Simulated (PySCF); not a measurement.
# O2P4S (PP3SOO nortricyclane): the cost of one run

Programs: PySCF 2.14.0, with density-fitted response routines of our own. Each step states its level of theory. These are calculated values for one molecule in the gas phase, unless marked as measured. Atoms are numbered from 0 throughout.

## (1) The molecule as given

7 atoms, charge 0, multiplicity 1; geometry from: GFN2-xTB. The atoms were then displaced at random by about 0.03 Å, so the start is not that level's minimum.

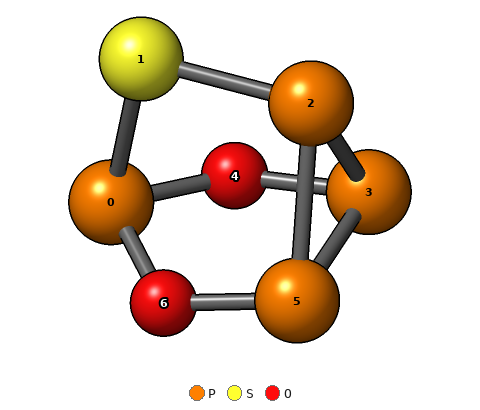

The starting geometry (phosphorus orange, sulfur yellow, oxygen red), atoms numbered.

## (2) Geometry optimisation at PBE0-D3(BJ)/def2-SVP

The job: settings as JSON, then the geometry in Å.

```
{"job": {"xc": "PBE0", "basis": "def2-SVP", "d3": "d3bj", "grid": 1, "maxiter": 40, "shake": 0.03, "kind": "geom"}, "charge": 0, "multiplicity": 1}
P     -0.137800    -1.595800     0.160640
S     -1.956360    -0.300870    -0.151760
P     -0.947780     1.525240    -0.274460
P      1.147960     0.757700    -1.142400
O      0.667490    -0.886950    -1.098930
P      0.831450     1.010690     1.106310
O      0.486890    -0.612010     1.332050
```

Launch:

```bash
OMP_NUM_THREADS=1 python probes_run.py task.json out
```

One launch serves the whole session: the jobs run in the order shown.

Q: Estimate the wall time and peak memory of this first job on 1 thread of Arm Neoverse V1, shared host.

About 70 s, with a peak of 0.47 GiB.
